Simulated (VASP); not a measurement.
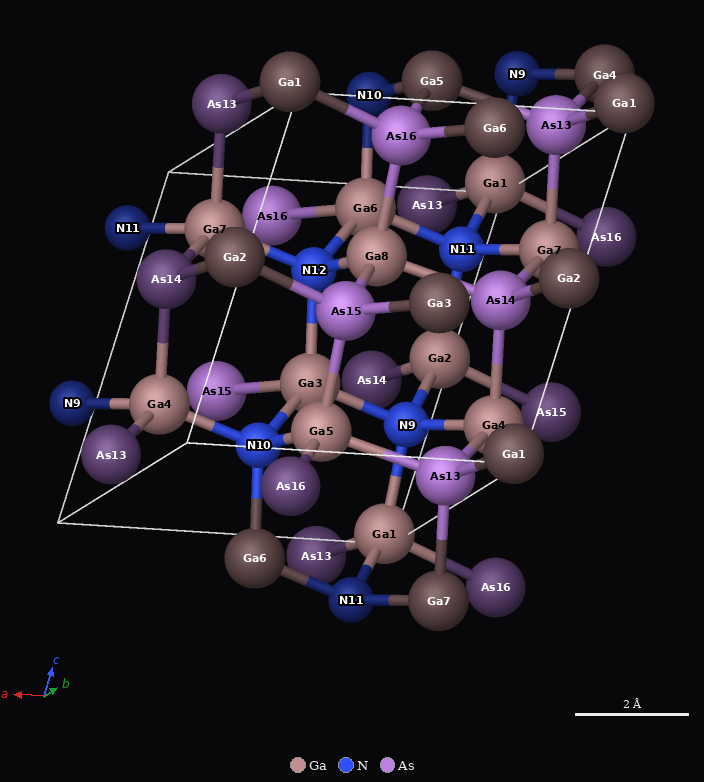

**Figure 1.** The structure as given in the input (ball-and-stick view of the cell of the calculation, seen at an oblique angle; neighbours outside the cell are drawn fainter; atoms are numbered from 1 in the order of the input). Near neighbours in the crystal (not all of them lie inside the picture): Ga has 2 As at 2.36 to 2.38 Å and 2 N at 1.95 to 2.00 Å; Ga has 1 As at 2.38 Å and 3 N at 1.93 to 2.02 Å; Ga has 3 As at 2.34 to 2.35 Å and 1 N at 1.91 Å; N has 4 Ga at 1.91 to 2.02 Å; As has 4 Ga at 2.34 to 2.38 Å.

## Ga2AsN: band-structure run (part 1 of 3)

- system: Ga2AsN (P1, 16 atoms in the cell)
- method: Kohn-Sham DFT of a periodic cell, LDA, VASP PAW LDA potentials, recommended, no spin polarisation (VASP 6.6.1)

### INCAR
```
PREC = Accurate ; ENCUT = 300
EDIFF = 1E-7 ; ISMEAR = 0
SIGMA = 0.02 ; LREAL = False
LASPH = True ; NELM = 100
ALGO = Normal ; ISIF = 2
LWAVE = False ; LCHARG = False
GGA = CA ; KPAR = 2
```

### KPOINTS
```
regular mesh
0
Gamma
  2 2 2
```

### KPOINTS_OPT
```
path XGY,LGZ,NGM,RG
10
line-mode
reciprocal
 0.0000000000  0.0000000000 -0.5000000000  X
 0.0000000000  0.0000000000  0.0000000000  G

 0.0000000000  0.0000000000  0.0000000000  G
 0.0000000000  0.5000000000  0.0000000000  Y

 0.0000000000  0.5000000000 -0.5000000000  L
 0.0000000000  0.0000000000  0.0000000000  G

 0.0000000000  0.0000000000  0.0000000000  G
 0.5000000000 -0.5000000000  0.0000000000  Z

 0.5000000000 -0.5000000000 -0.5000000000  N
 0.0000000000  0.0000000000  0.0000000000  G

 0.0000000000  0.0000000000  0.0000000000  G
 0.5000000000  0.0000000000  0.0000000000  M

 0.5000000000  0.0000000000 -0.5000000000  R
 0.0000000000  0.0000000000  0.0000000000  G
```

### POSCAR
```
Ga2AsN                                  
1.0
   -2.4826792147     -4.9435823677      2.4451845394
    2.5155501479      2.5186988442      5.0206822417
   -4.8982698596      4.9090711633     -0.0022287928
  Ga              N               As            
     8     4     4
Direct
     0.0510855301463591    0.0616585150005634    0.0124463946295548
     0.0510855301463591    0.0616585150005634    0.5124463946295545
     0.4734141467035562    0.2742824754121689    0.3682637362447246
     0.9501676407042512    0.4541697895773879    0.2378336907323733
     0.5241322486988483    0.6954406146115069    0.1309891876842784
     0.4734141467035562    0.2742824754121689    0.8682637362447247
     0.9501676407042512    0.4541697895773879    0.7378336907323731
     0.5241322486988483    0.6954406146115069    0.6309891876842781
     0.1348015296946377    0.2169137279354259    0.2833356962923446
     0.6078861443243020    0.4083721910604383    0.1519602494107240
     0.1348015296946377    0.2169137279354259    0.7833356962923448
     0.6078861443243020    0.4083721910604383    0.6519602494107237
     0.1181005968542520    0.6917441904069599    0.0300223055842736
     0.1181005968542520    0.6917441904069599    0.5300223055842733
     0.6404121628737937    0.9474184959955488    0.4101487394217267
     0.6404121628737937    0.9474184959955488    0.9101487394217267
```

Launched with:
```bash
cat potpaw_LDA.64/Ga_d/POTCAR potpaw_LDA.64/N/POTCAR potpaw_LDA.64/As/POTCAR > POTCAR
mpirun -np 8 vasp_std > vasp.out
```

### OSZICAR
```
N       E                     dE             d eps       ncg     rms          rms(c)
DAV:   1     0.139510691433E+04    0.13951E+04   -0.43383E+04  1464   0.197E+03
DAV:   2     0.200411001938E+03   -0.11947E+04   -0.11430E+04  1488   0.555E+02
DAV:   3    -0.698919252602E+02   -0.27030E+03   -0.25368E+03  1720   0.189E+02
DAV:   4    -0.972488849517E+02   -0.27357E+02   -0.26725E+02  1728   0.614E+01
DAV:   5    -0.985915912874E+02   -0.13427E+01   -0.13319E+01  1864   0.134E+01    0.163E+01
DAV:   6    -0.903205066687E+02    0.82711E+01   -0.26254E+01  2432   0.358E+01    0.669E+00
DAV:   7    -0.903454537116E+02   -0.24947E-01   -0.58109E+00  1528   0.925E+00    0.503E+00
DAV:   8    -0.902031316329E+02    0.14232E+00   -0.13595E+00  1920   0.102E+01    0.192E+00
DAV:   9    -0.901440450599E+02    0.59087E-01   -0.32278E-01  1904   0.850E+00    0.347E-01
DAV:  10    -0.901518798941E+02   -0.78348E-02   -0.92176E-02  1744   0.248E+00    0.317E-01
[... 89 further cycles ...]
DAV:   1     0.769902050681E+04    0.87136E+03     1128
DAV:   2     0.636077243494E+03   -0.70629E+04     1096
DAV:   3    -0.981953298073E+03   -0.16180E+04     1320
DAV:   4    -0.112584171754E+04   -0.14389E+03     1224
DAV:   5    -0.113587648178E+04   -0.10035E+02     1464
DAV:   6    -0.113606123819E+04   -0.18476E+00     1360
DAV:   7    -0.113606839167E+04   -0.71535E-02     1552
DAV:   8    -0.113606845566E+04   -0.63987E-04     1304
DAV:   9    -0.113606845809E+04   -0.24273E-05     1448
DAV:  10    -0.113606845811E+04   -0.26014E-07      760
```

### Parts of OUTCAR
```
PREC = Accurate
   ENCUT = 300
   EDIFF = 1E-7
   ISMEAR = 0
   LREAL = False
   LASPH = True
   NELM = 100
   ISIF = 2
   GGA = CA

 ion  position               nearest neighbor table
   1  0.051  0.062  0.012-   9 2.00  11 2.00  16 2.36  13 2.38
   2  0.051  0.062  0.512-  11 2.00   9 2.00  15 2.36  14 2.38
   3  0.473  0.274  0.368-   9 1.93  12 2.01  10 2.02  15 2.38
   4  0.950  0.454  0.238-  10 1.95   9 1.96  13 2.36  14 2.36
   5  0.524  0.695  0.131-  10 1.91  16 2.34  15 2.34  13 2.35
   6  0.473  0.274  0.868-  11 1.93  10 2.01  12 2.02  16 2.38
   7  0.950  0.454  0.738-  12 1.95  11 1.96  14 2.36  13 2.36
   8  0.524  0.695  0.631-  12 1.91  15 2.34  16 2.34  14 2.35
   9  0.135  0.217  0.283-   3 1.93   4 1.96   1 2.00   2 2.00
  10  0.608  0.408  0.152-   5 1.91   4 1.95   6 2.01   3 2.02
  11  0.135  0.217  0.783-   6 1.93   7 1.96   2 2.00   1 2.00
  12  0.608  0.408  0.652-   8 1.91   7 1.95   3 2.01   6 2.02
  13  0.118  0.692  0.030-   5 2.35   4 2.36   7 2.36   1 2.38
  14  0.118  0.692  0.530-   8 2.35   7 2.36   4 2.36   2 2.38
  15  0.640  0.947  0.410-   8 2.34   5 2.34   2 2.36   3 2.38
  16  0.640  0.947  0.910-   5 2.34   8 2.34   1 2.36   6 2.38

  LATTYP: Found a triclinic cell.
 ALAT       =    12.5906627500
 B/A-ratio  =     1.2377669778
 C/A-ratio  =     0.7346142560
 COS(alpha) =     0.0005991639
 COS(beta)  =     0.5803734632
 COS(gamma) =     0.8036047055

  Lattice vectors:

 A1 = (   2.4498082815,   7.3684658912,  -9.9110513205)
 A2 = (   0.0670885698,  14.7962358987,  -4.8925978716)
 A3 = (   4.8653989264,  -2.4841876398,  -7.4636379883)

Analysis of symmetry for initial positions (statically):
=====================================================================
 Subroutine PRICEL returns following result:

  LATTYP: Found a triclinic cell.
 ALAT       =     6.0482749723
 B/A-ratio  =     0.5732908919
 C/A-ratio  =     1.0175792014
 COS(alpha) =     0.0007365856
 COS(beta)  =     0.1724716018
 COS(gamma) =     0.2887913305

  Lattice vectors:

 A1 = (   2.4826792147,   4.9435823677,  -2.4451845394)
 A2 = (  -2.4491349298,   2.4545355816,  -0.0011143964)
 A3 = (   2.5155501479,   2.5186988442,   5.0206822417)

   2 primitive cells build up your supercell.

 Routine SETGRP: Setting up the symmetry group for a
 triclinic supercell.

 Subroutine GETGRP returns: Found  1 space group operations
 (whereof  1 operations were pure point group operations)
 out of a pool of  2 trial point group operations.

The static configuration has the point symmetry C_1 .

Analysis of symmetry for dynamics (positions and initial velocities):
=====================================================================
 Subroutine PRICEL returns following result:

  LATTYP: Found a triclinic cell.
 ALAT       =     6.0482749723
 B/A-ratio  =     0.5732908919
 C/A-ratio  =     1.0175792014
 COS(alpha) =     0.0007365856
 COS(beta)  =     0.1724716018
 COS(gamma) =     0.2887913305

  Lattice vectors:

 A1 = (   2.4826792147,   4.9435823677,  -2.4451845394)
 A2 = (  -2.4491349298,   2.4545355816,  -0.0011143964)
 A3 = (   2.5155501479,   2.5186988442,   5.0206822417)

   2 primitive cells build up your supercell.

 Routine SETGRP: Setting up the symmetry group for a
 triclinic supercell.

 Subroutine GETGRP returns: Found  1 space group operations
 (whereof  1 operations were pure point group operations)
 out of a pool of  2 trial point group operations.

The dynamic configuration has the point symmetry C_1 .

 Subroutine INISYM returns: Found  1 space group operations
 (whereof  1 operations are pure point group operations),
 and found     2 'primitive' translations

----------------------------------------------------------------------------------------

                                     Primitive cell

  volume of cell :     121.5574

  direct lattice vectors                    reciprocal lattice vectors
     2.482679215  4.943582368 -2.445184539     0.101402683  0.101133468 -0.101541635
    -2.449134930  2.454535582 -0.001114396    -0.254849403  0.153143474  0.050862443
     2.515550148  2.518698844  5.020682242     0.049328808  0.049288253  0.149734360

  length of vectors
     6.048274972  3.467420953  6.154598816     0.175559637  0.301642388  0.165175791

  position of ions in fractional coordinates (direct lattice)
     0.948914470  0.024892789  0.061658515
     0.526585853  0.736527472  0.274282475
     0.049832359  0.475667381  0.454169790
     0.475867751  0.261978375  0.695440615
     0.865198470  0.566671393  0.216913728
     0.392113856  0.303920499  0.408372191
     0.881899403  0.060044611  0.691744190
     0.359587837  0.820297479  0.947418496

  ion indices of the primitive-cell ions
   primitive index   ion index
                 1           1
                 2           6
                 3           4
                 4           5
                 5          11
                 6          10
                 7          13
                 8          16

----------------------------------------------------------------------------------------

 KPOINTS: regular mesh

Automatic generation of k-mesh.
 Grid dimensions read from file:
 generate k-points for:    2    2    2

 Generating k-lattice:

  Cartesian coordinates                     Fractional coordinates (reciprocal lattice)
    -0.050701342 -0.050566734  0.050770818     0.500000000  0.000000000  0.000000000
     0.024664404  0.024644126  0.074867180     0.000000000  0.500000000 -0.000000000
    -0.063712351  0.038285868  0.012715611     0.000000000  0.000000000  0.500000000

  Length of vectors
     0.087779819  0.082587895  0.075410597

  Shift w.r.t. Gamma in fractional coordinates (k-lattice)
     0.000000000  0.000000000  0.000000000

 Subroutine IBZKPT returns following result:
 ===========================================

 Found      8 irreducible k-points:

 Following reciprocal coordinates:
            Coordinates               Weight
  0.000000  0.000000  0.000000      1.000000
  0.500000  0.000000 -0.000000      1.000000
  0.000000  0.500000  0.000000      1.000000
  0.500000  0.500000 -0.000000      1.000000
  0.000000  0.000000  0.500000      1.000000
  0.500000  0.000000  0.500000      1.000000
  0.000000  0.500000  0.500000      1.000000
  0.500000  0.500000  0.500000      1.000000
   k-points           NKPTS =      8   k-points in BZ     NKDIM =      8   number of bands    NBANDS=     88
   number of dos      NEDOS =    301   number of ions     NIONS =     16
   total plane-waves  NPLWV =  51840
   dimension x,y,z NGX =    36 NGY =   36 NGZ =   40
   dimension x,y,z NGXF=    72 NGYF=   72 NGZF=   80
   ions per type =               8   4   4
   NGX,Y,Z   is equivalent  to a cutoff of   9.90,  9.72,  9.59 a.u.
   NGXF,Y,Z  is equivalent  to a cutoff of  19.79, 19.45, 19.18 a.u.
 SYSTEM =  unknown system
   PREC   = accura    normal or accurate (medium, high low for compatibility)
   ISTART =      0    job   : 0-new  1-cont  2-samecut
   ICHARG =      2    charge: 1-file 2-atom 10-const
   ISPIN  =      1    spin polarized calculation?
   LNONCOLLINEAR =      F non collinear calculations
   LSORBIT =      F    spin-orbit coupling
   LASPH  =      T    aspherical Exc in radial PAW
   ENCUT  =  300.0 eV  22.05 Ry    4.70 a.u.   8.54  8.69  9.79*2*pi/ulx,y,z
   NELM   =    100;   NELMIN=  2; NELMDL= -5     # of ELM steps
   EDIFF  = 0.1E-06   stopping-criterion for ELM
   LREAL  =      F    real-space projection
   EDIFFG = 0.1E-05   stopping-criterion for IOM
   NSW    =      0    number of steps for IOM
   IBRION =     -1    ionic relax: 0-MD 1-quasi-New 2-CG
   NFREE  =      0    steps in history (QN), initial steepest desc. (CG)
   ISIF   =      2    stress and relaxation
   ISYM   =      2    0-nonsym 1-usesym 2-fastsym
   POTIM  = 0.5000    time-step for ionic-motion
   TEBEG  =    0.0;   TEEND  =   0.0 temperature during run
   PSTRESS=    0.0 pullay stress
   NELECT =     144.0000    total number of electrons
   NUPDOWN=      -1.0000    fix difference up-down
   EMIN   =  10.00;   EMAX   =-10.00  energy-range for DOS
   EFERMI =   0.00;   METHOD = LEGACY
   ISMEAR =     0;   SIGMA  =   0.02  broadening in eV -4-tet -1-fermi 0-gaus
   EFERMI_NEDOS =   21; number of points for ismear=-14 and -15
   IALGO  =     38    algorithm
   IMIX   =      4    mixing-type and parameters
     AMIX     =   0.40;   BMIX     =  1.00
     AMIX_MAG =   1.60;   BMIX_MAG =  1.00
  volume/ion in A,a.u.               =      15.19       102.54
  Fermi-wavevector in a.u.,A,eV,Ry     =   1.374860  2.598109 25.718278  1.890240
  Thomas-Fermi vector in A             =   2.500248
   LORBIT       =      0    0 simple, 1 ext, 2 COOP (PROOUT), +10 PAW based schemes
   GGA     = CA    functional components
   LHFCALC =     F    Hartree Fock is set to
   AEXX    =    0.0000 exact exchange contribution
   IVDW    =     0    specifies the selected vdW correction
   LEPSILON=     F    determine dielectric tensor
   LRPA    =     F    only Hartree local field effects (RPA)
 non-spin polarized calculation
 Gauss-broadening in eV      SIGMA  =   0.02
  energy-cutoff  :      300.00
  volume of cell :      243.11
 maximum number of plane-waves:      2894
 NGX is ok and might be reduce to    36
   NGX = 17   NGY = 17   NGZ = 19

 number of electron     143.9999958 magnetization

 Free energy of the ion-electron system (eV)
  ---------------------------------------------------
  ext. energy  EPLUGINS =         0.00000000
  ---------------------------------------------------
  free energy    TOTEN  =       -90.15318235 eV

  energy without entropy =      -90.15318235  energy(sigma->0) =      -90.15318235

 E-fermi :   6.5321     XC(G=0): -11.3121     alpha+bet :-12.2659

 val. band max:        6.4530099147   @ k =   0.0000   0.0000   0.0000
 cond. band min:       6.6110448989   @ k =   0.5000   0.5000  -0.0000
 fundamental gap:      0.1580349842
 Fermi energy:         6.5320683508
```

Time and hardware: the LDA band structure behind this (16 atoms in its input) took 75 s of wall time on 8 MPI ranks of Intel Xeon Platinum 8488C (Sapphire Rapids). The host was shared with other jobs, which can slow a run.
